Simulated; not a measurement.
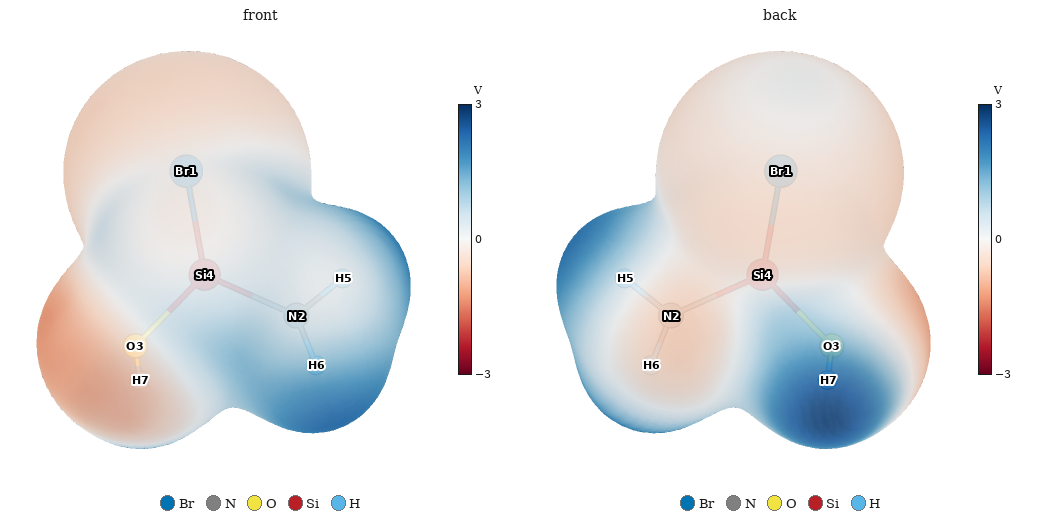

Figure 1: BrH₃NOSi (SMILES N[Si](O)Br) (doublet). The molecular electrostatic potential painted on the density surface at 0.002 e/bohr³, seen from the front and from behind; the colour scale runs from red (negative) to blue (positive).

Geometry: B3LYP-D3(BJ)/def2-SVP.

All numbers below come from isolated molecule in a Gaussian basis; Kohn-Sham density functional theory, functional PBE0.

Input

```
crystal:
  periodic: [false, false, false]
  atoms:
    - symbol: Br
      position_ang: [0.755139, -0.450458, 1.321136]
    - symbol: N
      position_ang: [-1.379976, 0.334545, -0.920468]
    - symbol: O
      position_ang: [0.680032, -1.203957, -1.900181]
    - symbol: Si
      position_ang: [0.331113, 0.048655, -0.861957]
    - symbol: H
      position_ang: [-1.819589, 0.871852, -0.176892]
    - symbol: H
      position_ang: [-1.815631, 0.529716, -1.819699]
    - symbol: H
      position_ang: [0.061677, -1.949553, -1.892958]
basis:
  gaussian:
    orbitals: def2-TZVPD
magnetization:
  spin_polarized: true
  initial_magnetization: 1
hamiltonian:
  xc: {name: PBE0}
output:
  forces: true
  orbitals: {seedname: orbitals}
```

Command:

```sh
dft run input.yaml --threads 2 --pin off --max-ram 4350MiB --events-out events.jsonl --progress --plain --runs-dir runs
```

Q: Describe the electrostatic potential map.

A: The most negative region (about −1.2 V) lies over O3, the most positive (about +2.7 V) over H7. O3 is a likely acceptor of a hydrogen bond.

The run behind this (7 atoms in its input) took 9.3 s (wall time) on 2 threads of Arm Neoverse V2. The host was shared, so the time is rough. The program was a development build.
